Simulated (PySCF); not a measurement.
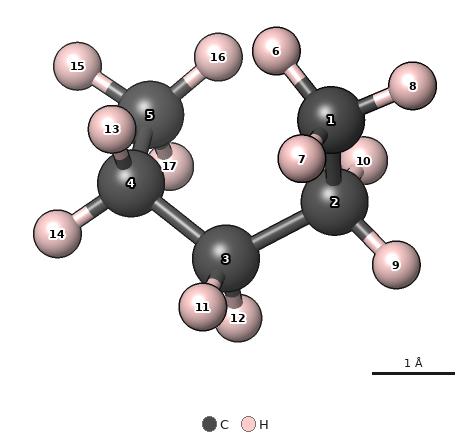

Figure 1. The input geometry (ball-and-stick view, seen at a tilt; atoms are numbered from 1 in the order of the input). Bond lengths as drawn: C–C 1.52 to 1.53 Å and C–H 1.10 Å.

**Run report: C5H12, NMR shielding calculation**

- system: C5H12
- method: GIAO PBE0/pcSseg-1 NMR shielding, non-relativistic, IEF-PCM cyclohexane (PySCF 2.14.0)

The geometry comes from this level: PBE0-D3(BJ)/def2-SVP. Figures and captions count atoms from 1; the log counts them from 0 in places.

## Output
```
coarse grid: 12872 points
cycle   1  E = -197.4102304251  dE =  1.370e-01  |g| = 4.029e-01  |ddm| = 3.285e+00
cycle   2  E = -197.3970614184  dE =  1.317e-02  |g| = 4.726e-01  |ddm| = 7.531e-01
cycle   3  E = -197.4561307144  dE = -5.907e-02  |g| = 2.492e-02  |ddm| = 4.045e-01
cycle   4  E = -197.4562412521  dE = -1.105e-04  |g| = 1.059e-02  |ddm| = 2.951e-02
cycle   5  E = -197.4562646897  dE = -2.344e-05  |g| = 3.727e-03  |ddm| = 1.041e-02
cycle   6  E = -197.4562680191  dE = -3.329e-06  |g| = 3.275e-04  |ddm| = 2.920e-03
final grid: 120504 points
cycle   7  E = -197.4874387112  dE = -3.573e-05  |g| = 8.429e-03  |ddm| = 2.566e-02
cycle   8  E = -197.4874311562  dE =  7.555e-06  |g| = 1.007e-02  |ddm| = 1.503e-02
cycle   9  E = -197.4874574803  dE = -2.632e-05  |g| = 3.350e-04  |ddm| = 8.134e-03
cycle  10  E = -197.4874575030  dE = -2.263e-08  |g| = 1.152e-04  |ddm| = 4.032e-04
cycle  11  E = -197.4874575058  dE = -2.826e-09  |g| = 4.063e-05  |ddm| = 1.100e-04
cycle  12  E = -197.4874575062  dE = -3.985e-10  |g| = 4.069e-06  |ddm| = 3.525e-05
```

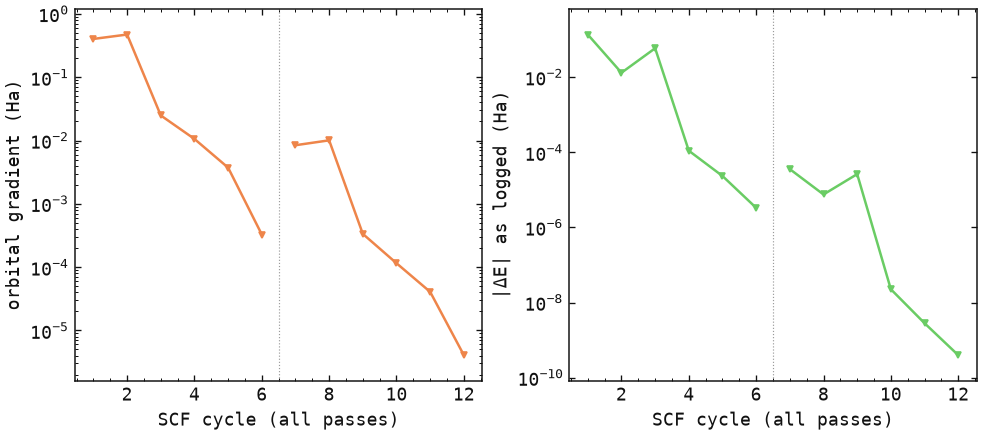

Figure 2. Convergence of the self-consistent field: orbital gradient and size of the energy change against the SCF cycle. The dotted line marks the change from a coarse to the final integration grid. The first 6 cycles use a coarse grid, the final grid takes over at cycle 7, and the field converges after 12 cycles in all.

```
converged SCF energy = -197.4874575062

GIAO shielding tensors (ppm)
atom      isotropic    diamagn.    paramagn.     s11        s22        s33       span
  0 C      172.067     247.425     -75.358    158.057    172.814    185.329     27.273
  1 C      164.577     246.949     -82.372    154.574    165.354    173.802     19.228
  2 C      152.252     247.313     -95.061    144.831    151.612    160.313     15.483
  3 C      164.584     247.134     -82.550    154.619    165.332    173.800     19.181
  4 C      172.056     247.254     -75.198    157.996    172.818    185.353     27.356
  5 H       30.199      30.862      -0.663     25.270     30.266     35.059      9.789
  6 H       30.736      29.748       0.989     26.751     28.264     37.194     10.442
  7 H       30.253      28.304       1.950     25.829     27.362     37.570     11.741
  8 H       29.991      30.044      -0.054     24.503     28.674     36.796     12.294
  9 H       29.831      31.493      -1.662     25.780     29.120     34.594      8.815
 10 H       29.943      31.410      -1.467     25.257     28.629     35.945     10.688
 11 H       29.945      31.285      -1.340     25.268     28.628     35.940     10.672
 12 H       29.834      31.833      -1.999     25.782     29.130     34.590      8.808
 13 H       29.993      30.349      -0.356     24.506     28.673     36.799     12.293
 14 H       30.252      28.372       1.880     25.827     27.360     37.570     11.742
 15 H       30.199      30.720      -0.521     25.270     30.270     35.057      9.787
 16 H       30.737      29.518       1.219     26.752     28.263     37.196     10.444
```

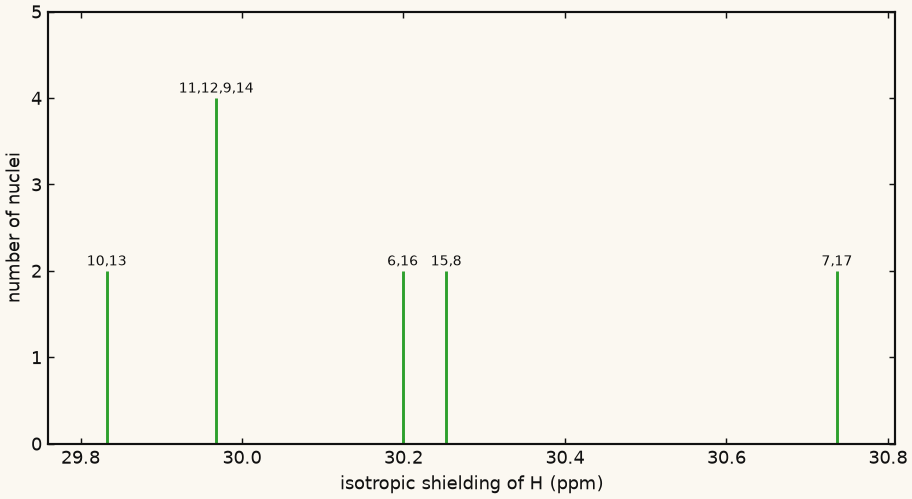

Figure 3. Isotropic shieldings of the hydrogen nuclei in this fixed geometry, labelled by atom number; shielding grows to the right, so chemical shift grows to the left. The least shielded is H10 (29.8 ppm), the most shielded H17 (30.7 ppm).

This output came from the following input.

## Input file
```
{"job": {"xc": "PBE0", "basis": "pcSseg-1", "solvent": "cyclohexane", "kind": "nmr", "pop": false}, "charge": 0, "multiplicity": 1}
C      1.839685     0.742103    -0.245017
C      1.111696    -0.534652    -0.640345
C      0.033385    -0.976066     0.347526
C     -1.094053     0.026647     0.586477
C     -1.880449     0.394389    -0.663501
H      1.163867     1.611715    -0.224079
H      2.289008     0.651240     0.757975
H      2.650560     0.977180    -0.951429
H      1.843658    -1.353828    -0.743820
H      0.668713    -0.410108    -1.644208
H      0.511575    -1.208559     1.315737
H     -0.404387    -1.925948    -0.007739
H     -0.685943     0.942998     1.048113
H     -1.782424    -0.396934     1.337582
H     -2.721006     1.064627    -0.426486
H     -1.253043     0.909818    -1.407818
H     -2.297838    -0.502590    -1.150586
```

The first line tells a small driver script what to run in PySCF; the rest is the geometry in Å.

Launch command:
```bash
OMP_NUM_THREADS=1 python <driver script> task.json out
```

## Summary

| quantity | value |
| --- | --- |
| outcome | converged |
| total energy | −197.487458 hartree |
| HOMO | −8.75 eV |
| LUMO | 1.47 eV |
| dipole moment | 0.03 D |
| isotropic shielding, C | 152.3 to 172.1 ppm |
| isotropic shielding, H | 29.8 to 30.7 ppm |
| hardware | 1 CPU thread, shared host |
| wall time | 12 s |
| peak memory | 0.83 GiB |

Hardware: one thread of Intel Xeon 6975P-C. The machine was shared with other jobs.
